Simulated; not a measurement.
## Single-point calculation of CmP

- system: CmP (Pm-3m, 2 atoms in the cell)
- method: DFT PBE+U, scalar-relativistic, plane waves, PAW, Ueff = 4 eV on Cm f, spin-polarised

The structure was built on a prototype by a generator; it need not be a known phase. It belongs to a series of runs on one base structure; here: volume × 1.070. Figures and captions count atoms from 1; the log counts them from 0 in places.

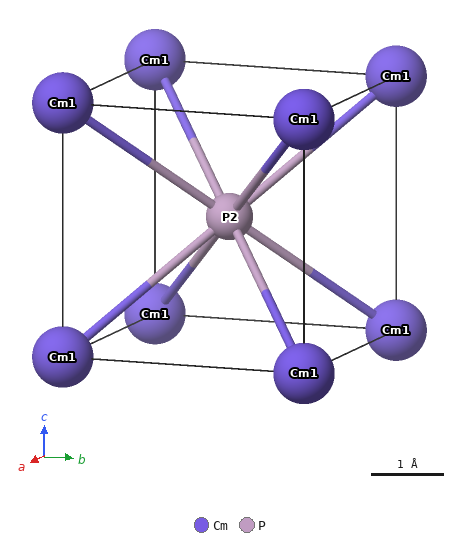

Figure 1. The structure as given in the input (ball-and-stick view of the cell of the calculation, seen slightly off an axis; atoms are numbered from 1 in the order of the input).

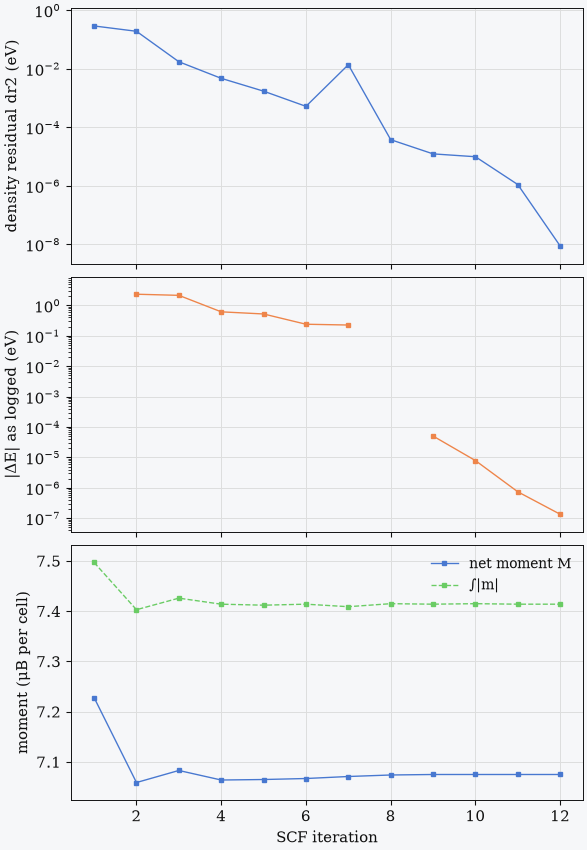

Figure 2. Convergence of the self-consistent field: density residual dr2, size of the energy change and magnetic moment against the SCF iteration. The residual comes down, with one marked jump up, by a factor of about 25, at step 7. The net moment goes from 7.2 to 7.1 μB per cell.

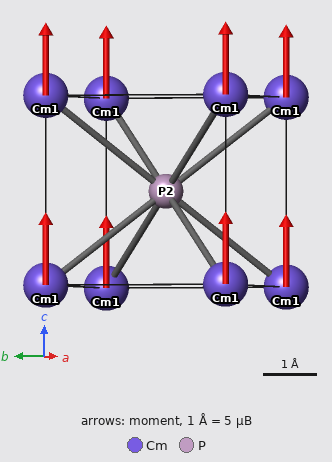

Figure 3. Magnetic moments of the sites as red arrows (ball-and-stick view of the cell of the calculation, seen at an oblique angle; atoms are numbered from 1 in the order of the input); small moments hardly show. The run is collinear, so the axis drawn is arbitrary. Site moments: Cm1 (6.96 μB); P2 (−0.16 μB). They are counted near the atoms and needn't add up to the moment of the cell.

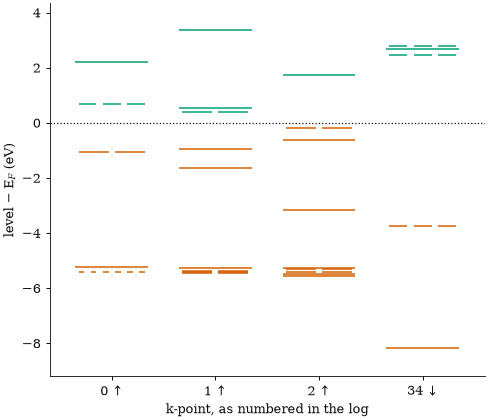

Figure 4. Kohn–Sham levels near the Fermi level (dotted) at the few k-points that the log prints; levels within 0.02 eV of each other stand side by side. The system is metallic on the full mesh.

The input that produced these results follows, with the program's output.

### Input file
```yaml
crystal:
  lattice:
    - [3.6213517924, 0.0, 0.0]
    - [0.0, 3.6213517924, 0.0]
    - [0.0, 0.0, 3.6213517924]
  atoms:
    - { symbol: Cm, position: [0.0, 0.0, 0.0], spin: 7.63 }
    - { symbol: P, position: [0.5, 0.5, 0.5] }
basis:
  ecutwfc: 420
  ecutrho_ratio: 4
kpoints:
  mp_grid: { grid: [8, 8, 8] }
hamiltonian:
  xc: pbe
  hubbard:
    sites:
      - { species: Cm, l: f, u_eff: 4.0, starting_ns: start.occupation_matrices }
    ns_hold: { iters: 6 }
scf:
  occupations: { method: gaussian, width: 0.05 }
  lower_state_search: "off"
output:
  forces: true
  stress: true
  eigenvalues: true
  populations: true
  hubbard: { sites: [{ species: Cm, l: f }] }
magnetization:
  spin_polarized: true
```

Run as:
```bash
dft run input.yaml --threads 2 --pin off --max-ram 3072MiB --backend cpu --events-out ev --progress --plain --runs-dir out
```

### What the program printed
```
Cm: projections on atomic orbitals take those of the free atom [Xe 4f14 5d10] 5f7 6s2 6p6 6d1 7s2, of charge +0.00 (hamiltonian.pseudopotentials.projection_atoms); the dataset's partial waves leave at most 1.5e-4 of an orbital's norm unspanned inside its sphere
P: projections on atomic orbitals take those of the free atom [Ne] 3s2 3p3, of charge +0.00 (hamiltonian.pseudopotentials.projection_atoms); the dataset's partial waves leave at most 1.0e-7 of an orbital's norm unspanned inside its sphere
hamiltonian.hubbard.sites[].starting_ns: atoms 0 take their starting occupation matrices from start.occupation_matrices, whose run converged (SHA-256 )
Engine: dft, aarch64-unknown-linux-gnu
Pseudopotentials: kind: paw
Pseudopotential: Cm, paw, valence charge 18, recommended cutoff 420 eV (normal), Cm.paw
Pseudopotential: P, paw, valence charge 5, recommended cutoff 420 eV (normal), P.paw
Functional definition: PBE
  parameter kappa = 0.804
  parameter beta = 0.06672455060314922
  exchange = pbe_x(kappa = kappa, mu = beta*pi^2/3)
  correlation = pbe_c(beta = beta)
Crystal: 2 atoms, lattice volume = 47.491 Å³
Basis set: ecut = 420 eV, 925 PW (Γ), exchange–correlation on 50×50×50 points (8 copies of the dense FFT grid, shifted against one another)
Bands: 20, of which v1, the nominal top of the filled ones, is band 12 counted from 1 (11 counted from 0)
Symmetry: 48 space group operations
Space group: Pm-3m (ITA 221), of the structure as read, at distance tolerance 3.6e-5 Å
Magnetic group: BNS 221.92 (UNI 1594), of the structure as read, at distance tolerance 3.6e-5 Å
k-points: 35 of 512
Non-local potential: Cm, projectors of the file, l = 0: 3, l = 1: 2, l = 2: 2, l = 3: 3
Non-local potential: P, projectors of the file, l = 0: 2, l = 1: 2, l = 2: 2
PAW form: soft (Blöchl's): semilocal exchange-correlation on the pseudo side does not see the compensation charge
PAW one-centre angular grid: Cm, 590 points (default); XC on 64 Gauss nodes
PAW one-centre angular grid: P, 110 points (default); XC on 64 Gauss nodes
Initial density: superposition of atomic densities (chi_scale 0.1, normalization cell, long waves kept (reshape's long-wave potential 0.00 eV rms))
Starting moments: Σ|m| = 7.63 μB on 1 of 2 sites
Initial wavefunctions: pseudopotential atomic-orbital guess
Functional: x = pbe(κ = 0.804, μ = 0.2195149727645171), c = pbe(β = 0.06672455060314922)
iter 1 solved again at ethr=1.26e-3 eV; its pass at ethr=3.10e-3 eV (dr2=2.91e-1 eV) is discarded
SCF iter   1: F=—  HF=-16950.120387 eV  |F-HF|=—  |Δ(HF+E_count)|=         —  Δρ=1.26e-1 (↑1.12e-1 ↓1.26e-1)  dr2=2.89e-1  dr2_m=6.11e0  M=7.228 μB ∫|m|=7.497 μB  β_m=1.00  ethr=1.26e-3  ⟨swp⟩=1.0  Hψ=8677  notcnv=0
preconditioner: auto → none  [metal: Δε(μ)=0.013 eV  Ē_g=12.388 eV  σ=0.050 eV  W_gap=0.14  n_scr=6 (ndim 8)  ℏωp=24.7 eV  f_vac=0.000  D(μ)=1.66/eV (n_scr^D=18)  sad-step TF]
SCF iter   2: F=—  HF=-16947.794415 eV  |F-HF|=—  |Δ(HF+E_count)|=    2.33e0  Δρ=1.63e-2 (↑1.11e-2 ↓1.63e-2)  dr2=1.90e-1  dr2_m=4.50e-2  M=7.059 μB ∫|m|=7.403 μB  β_m=0.30  ethr=1.25e-3  ⟨swp⟩=2.7  Hψ=3466  notcnv=0
SCF iter   3: F=—  HF=-16949.935300 eV  |F-HF|=—  |Δ(HF+E_count)|=    2.14e0  Δρ=1.03e-2 (↑1.03e-2 ↓6.66e-3)  dr2=1.73e-2  dr2_m=2.85e-2  M=7.083 μB ∫|m|=7.426 μB  β_m=1.00  ethr=8.24e-4  ⟨swp⟩=2.7  Hψ=3072  notcnv=0  defer=34
SCF iter   4: F=—  HF=-16950.548861 eV  |F-HF|=—  |Δ(HF+E_count)|=   6.14e-1  Δρ=2.43e-3 (↑2.43e-3 ↓1.49e-3)  dr2=4.69e-3  dr2_m=3.19e-4  M=7.064 μB ∫|m|=7.414 μB  β_m=1.00  ethr=7.54e-5  ⟨swp⟩=2.1  Hψ=2798  notcnv=0  defer=53
SCF iter   5: F=—  HF=-16951.070522 eV  |F-HF|=—  |Δ(HF+E_count)|=   5.22e-1  Δρ=1.06e-3 (↑6.93e-4 ↓1.06e-3)  dr2=1.71e-3  dr2_m=9.90e-5  M=7.065 μB ∫|m|=7.412 μB  β_m=0.30  ethr=2.04e-5  ⟨swp⟩=2.5  Hψ=2713  notcnv=0  defer=53
Mixer restart at iter 5: flushing history
spin-set hold released at iteration 5 (site moments contracting): the magnetisation degrees of freedom join the quasi-Newton model from the next iteration; the mixer history was flushed
SCF iter   6: F=—  HF=-16951.310555 eV  |F-HF|=—  |Δ(HF+E_count)|=   2.40e-1  Δρ=1.27e-3 (↑3.69e-4 ↓1.27e-3)  dr2=5.18e-4  dr2_m=1.33e-4  M=7.067 μB ∫|m|=7.414 μB  β_m=0.64  ethr=7.45e-6  ⟨swp⟩=2.5  Hψ=2580  notcnv=0  defer=53
SCF iter   7: F=—  HF=-16951.536378 eV  |F-HF|=—  |Δ(HF+E_count)|=   2.26e-1  Δρ=2.52e-3 (↑2.52e-3 ↓1.41e-3)  dr2=1.37e-2  dr2_m=2.48e-4  M=7.071 μB ∫|m|=7.409 μB  β_m=0.64  ethr=2.25e-6  ⟨swp⟩=3.1  Hψ=3222  notcnv=0  defer=54
Mixer restart at iter 7: flushing history
SCF iter   8: F=—  HF=-16951.532646 eV  |F-HF|=—  |Δ(HF+E_count)|=         —  Δρ=3.72e-4 (↑3.72e-4 ↓1.88e-4)  dr2=3.76e-5  dr2_m=2.97e-5  M=7.074 μB ∫|m|=7.415 μB  β_m=0.64  ethr=2.25e-6  ⟨swp⟩=2.4  Hψ=3029  notcnv=0  defer=52
SCF iter   9: F=—  HF=-16951.532696 eV  |F-HF|=—  |Δ(HF+E_count)|=   5.05e-5  Δρ=1.09e-4 (↑1.09e-4 ↓8.21e-5)  dr2=1.23e-5  dr2_m=2.83e-6  M=7.075 μB ∫|m|=7.414 μB  β_m=0.66  ethr=1.63e-7  ⟨swp⟩=2.0  Hψ=2042  notcnv=0  defer=52
SCF iter  10: F=—  HF=-16951.532704 eV  |F-HF|=—  |Δ(HF+E_count)|=   7.87e-6  Δρ=6.38e-5 (↑5.44e-5 ↓6.38e-5)  dr2=9.83e-6  dr2_m=6.43e-7  M=7.075 μB ∫|m|=7.415 μB  β_m=0.58  ethr=5.35e-8  ⟨swp⟩=2.0  Hψ=1876  notcnv=0  defer=52
SCF iter  11: F=—  HF=-16951.532703 eV  |F-HF|=—  |Δ(HF+E_count)|=   7.40e-7  Δρ=3.60e-5 (↑3.60e-5 ↓1.11e-5)  dr2=1.10e-6  dr2_m=1.41e-7  M=7.075 μB ∫|m|=7.414 μB  β_m=0.50  ethr=4.27e-8  ⟨swp⟩=2.1  Hψ=1859  notcnv=0  defer=52
SCF iter  12: F=-16951.532703 eV  HF=-16951.532703 eV  |F-HF|=1.37e-8  |Δ(HF+E_count)|=   1.35e-7  Δρ=5.31e-6 (↑5.31e-6 ↓4.58e-6)  dr2=8.76e-9  dr2_m=9.23e-9  M=7.075 μB ∫|m|=7.414 μB  ethr=4.35e-10  ⟨swp⟩=6.7  Hψ=6738  notcnv=0
SCF 1 converged in 12 iterations: F = -16951.532703 eV  dr2 = 8.76e-9
  greatest PAW one-centre occupation: 0.995 electrons in one spin orbital (limit 2), on the Cm atom at site 0 (counted from 0), in its partial waves of l = 0
SCF converged after 12 iterations
Magnetization: 7.0753 μB (15.0376 up, 7.9624 down)
Absolute magnetization: 7.4143 μB (∫|ρ↑−ρ↓|, with the PAW one-centre terms)
Spin contamination: 0.0952 ħ² per cell (⟨S²⟩ above its minimum at these occupations)
Per-site moments (μB) at R_I (Å): [(6.956016308392705, 1.2936753424067182), (-0.1640323629151298, 1.2936753424067182)]
Free energy (F): -16951.532703 eV
Harris-Foulkes:  -16951.532703 eV  (|F-HF|=1.37e-8)
Internal energy: -16951.531442 eV  (E = F + TS)
E sigma→0 (E₀):  -16951.532073 eV
Entropy (-TS):   -0.001261 eV (-0.630 meV/atom)
Fermi energy:    12.733107 eV
--- Per-component energies (eV) ---
  E_band       = -0.246390
  E_kinetic    = 423.808120
  E_local      = -1957.701096  (includes V_loc(G=0)·N_el)
  E_nonlocal   = 815.252726
  E_hartree    = 734.774868
  E_xc         = -237.108862
  E_vxc        = -252.440683  (∫ρ·V_xc dr)
  E_hubbard    = 0.228904  (on-site DFT+U / exact-exchange correction)
  E_vhub       = -13.702062  (the Hubbard potential's part of the band-sum identity)
  E_paw        = -14475.090036  (= ΣΔE_a)
  E_vpaw       = -485.017863  (= ΣTr[D̂ρ^β])
  E_aug_tail   = 0.000004  (compensation charges beyond the density's cutoff)
  E_ewald      = -2255.696071
  E_smearing   = -0.001261  (= −TS)
  E_closure    = 0.000000  (closes the sum)
  Σ components = -16951.532703   (vs F -16951.532703, Δ=0.00e0)
--- Specified on-site occupations, and those of the state reported ---
  electrons in the specified blocks: 7.0829 specified, 7.0799 found
  site 0 (l=f) ↓: largest change of an orbital's occupation 0.0030; electrons 0.1039 specified, 0.0984 found; spectral distance 0.0031
  site 0 (l=f) ↑: largest change of an orbital's occupation 0.0008; electrons 6.9790 specified, 6.9815 found; spectral distance 0.0011
--- Forces (eV/Å), atoms counted from 1 ---
  atom   1  Cm    -0.00000000     0.00000000     0.00000000
  atom   2  P      0.00000000    -0.00000000     0.00000000
  max |Σ_I F_I| component: 1.71e-30 eV/Å
--- Stress (GPa, compression-positive) ---
       -4.607763      -0.000000       0.000000
       -0.000000      -4.607763       0.000000
        0.000000       0.000000      -4.607763
  P = ⅓ Tr σ = -4.6078 GPa (-46.078 kbar)
--- Band table (eV; the first three rows and the last of 70) ---
  k-point 0 ↑: bands = ["-39.4998", "-9.1605", "-9.1605", "-9.1605", "1.9839", "7.3090", "7.3090", "7.3090", "7.3288", "7.3288", "7.3288", "7.4918", "11.6694", "11.6694", "13.4051", "13.4051", "13.4051", "14.9337", "17.1384", "17.1384"]
  k-point 1 ↑: bands = ["-39.4977", "-9.2465", "-9.1527", "-9.1527", "2.1818", "7.2807", "7.2879", "7.3175", "7.3175", "7.3513", "7.3513", "7.4827", "11.0810", "11.7934", "13.1215", "13.1215", "13.2719", "16.1178", "17.2293", "17.4115"]
  k-point 2 ↑: bands = ["-39.4928", "-9.4467", "-9.1341", "-9.1341", "2.7070", "7.1904", "7.2382", "7.3287", "7.3287", "7.4196", "7.4196", "7.4609", "9.5694", "12.1186", "12.5313", "12.5313", "14.4803", "17.4630", "17.6288", "18.0599"]
  k-point 34 ↓: bands = ["-35.6034", "-6.7777", "-6.7777", "-6.7777", "4.5565", "8.9888", "8.9888", "8.9888", "15.2133", "15.2133", "15.2133", "15.4179", "15.5111", "15.5111", "15.5111", "18.5704", "18.5704", "18.5704", "21.4894", "21.4894"]
Occupation matrices written to [file]
--- Löwdin populations: 2 sites ---
  site symbol       q [e]    m [muB]
     0     Cm     17.6933     7.2952
     1      P      5.2569    -0.2271
  spilling = 0.002167 (of n_electrons = 23.000000)
--- Occupation matrices: 1 shell (run DFT+U table (all-electron-ortho-atomic); ε = 3.90e-3) ---
  Cm0 f_5F: site group Oh (m-3m)
  Cm0 f_5F up     Tr n = 6.9815  λ = 0.996 0.996 0.996 0.996 0.999 0.999 0.999  [7× z3 0.14 (T1u 0.43) T1u(0.43)]
  Cm0 f_5F dn     Tr n = 0.0984  λ = 0.008 0.008 0.008 0.010 0.010 0.010 0.044  [6× z3 0.17 (T1u 0.50) T1u(0.50) | xyz 1.00 (A2u 1.00) A2u(1.00)]
  specified occupation → Cm0 f_5F up: matrix, ‖Δ‖_F = 0.0011, Tr Δ = -0.0025, displaced = 0.0012, d_λ = 0.0011; orbital distance = 0.0000
  specified occupation → Cm0 f_5F dn: matrix, ‖Δ‖_F = 0.0031, Tr Δ = +0.0055, displaced = 0.0027, d_λ = 0.0031; orbital distance = 0.0000
  Tr n, λ and their labels are of the run-group-symmetrised matrices; stabiliser: 48 of 96 elements of G0×{1,Θ} (closed), max defect 3.9e-15 at τ = 8.3e-4
```

### File populations.tsv
```
# site	symbol	l	j	q_up	q_dn
# orbitals = lowdin
# n_electrons = 23.000000
# spilling = 0.002167
# projection_atom_Cm: [Xe 4f14 5d10] 5f7 6s2 6p6 6d1 7s2
# projection_atom_P: [Ne] 3s2 3p3
0	Cm	0_6S	-	0.978372	0.980129
0	Cm	0_7S	-	0.292662	0.236214
0	Cm	1_6P	-	2.982267	2.974335
0	Cm	2_6D	-	1.258403	0.906502
0	Cm	3_5F	-	6.982533	0.101846
1	P	0_3S	-	0.750563	0.755531
1	P	1_3P	-	1.764314	1.986479
```

### Summary

| quantity | value |
| --- | --- |
| outcome | converged |
| space group (tolerance 0.01 Å) | Pm-3m (221) |
| electrons treated | 23 |
| free energy | −16951.5327 eV |
| Fermi energy | 12.733 eV |
| gap on the k-point mesh | none (metallic) |
| net moment of the cell | 7.08 μB |
| integrated absolute moment | 7.41 μB |
| pressure | −4.61 GPa |
| largest force (length of the vector) | under 0.001 eV/Å |
| hardware | 2 threads of Arm Neoverse V1, 24 GiB of memory available, shared host |
| wall time | 5.2 s (CPU time 9.7 s) |
| peak memory | 0.38 GiB |

The electronic state found may not be the lowest one. The program warns: the state was not tested for a lower one. DFT+U on an f shell has many self-consistent states, and spin–orbit coupling is left out here.
